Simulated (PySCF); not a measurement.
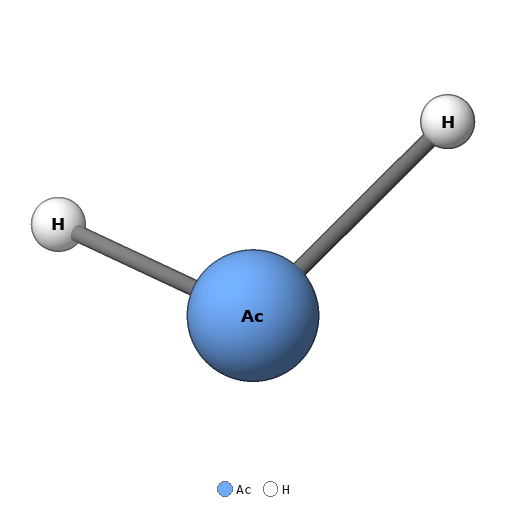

The picture shows a molecular structure as a ball-and-stick model. Every bond is drawn as one stick, whatever its order.

The species has charge +1 and is a spin singlet. The geometry was computed by an optimisation with PBE0/RSC97/def2-TZVP with core potentials.

Describe the molecule.

The species is AcH2(+). This geometry has C2v symmetry. Coordination: 1 Ac bent.

The parts below concern this one geometry. Atoms keep their numbers from picture to picture.

Vibrations

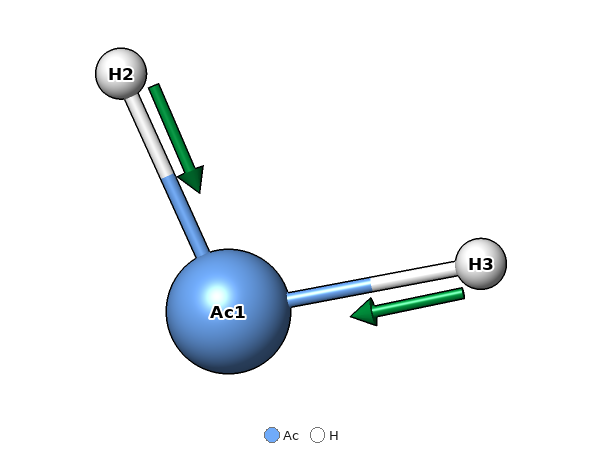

The arrows show one normal mode. Harmonic vibrations computed with RKS-based PBE0, Ac Stuttgart RSC 1997 with ECP60, H def2-TZVP; scalar-relativistic core potentials; density fitting (PySCF 2.14.0) at a stationary point of the same level.

**Describe the motion.**

Mostly in-phase stretching of 2 Ac–H bonds.

**Estimate its harmonic wavenumber.**

1555 cm⁻¹, symmetry a1 in C2v, infrared intensity 231 km/mol; it is mode 3 of 3 counted from the lowest.

Electronic properties

Level of theory: RKS-based PBE0, Ac Stuttgart RSC 1997 with ECP60, H def2-TZVP; scalar-relativistic core potentials; density fitting (PySCF 2.14.0).

**Estimate the ideal-gas entropy at 298 K (rigid rotor, harmonic).**

243.8 J/(mol K).

**What is the mean static polarisability?**

47.2 bohr³.

**What is the HOMO energy (Kohn–Sham orbital)?**

−11.84 eV.

**Estimate the HOMO–LUMO gap.**

4.70 eV.

Charges

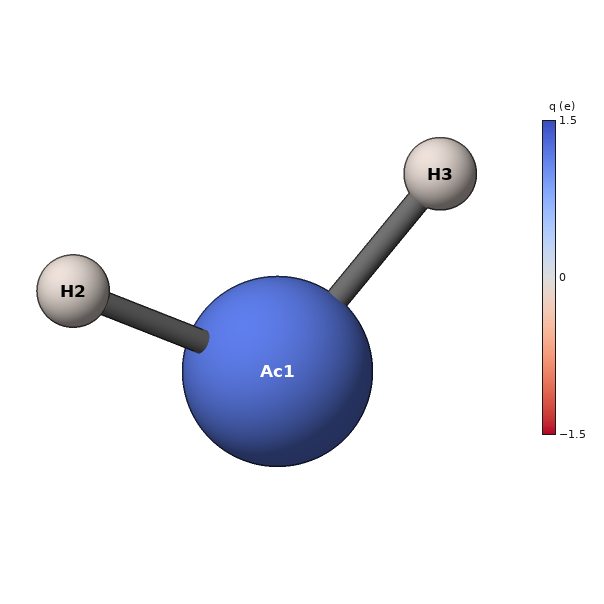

Atoms are coloured by their Mulliken charges. Properties computed with RKS-based PBE0, Ac Stuttgart RSC 1997 with ECP60, H def2-TZVP; scalar-relativistic core potentials; density fitting (PySCF 2.14.0).

List the Mulliken charges.

| atom | value (e) |
| --- | --- |
| Ac1 | 1.17 |
| H2 | −0.09 |
| H3 | −0.09 |

Mulliken values depend strongly on the basis set and can even reverse the polarity of a bond. The search tried a few shapes and spins; others may lie lower.

The PySCF run behind this (3 atoms in its input) took 18 s of wall time on 4 threads (processor not recorded).
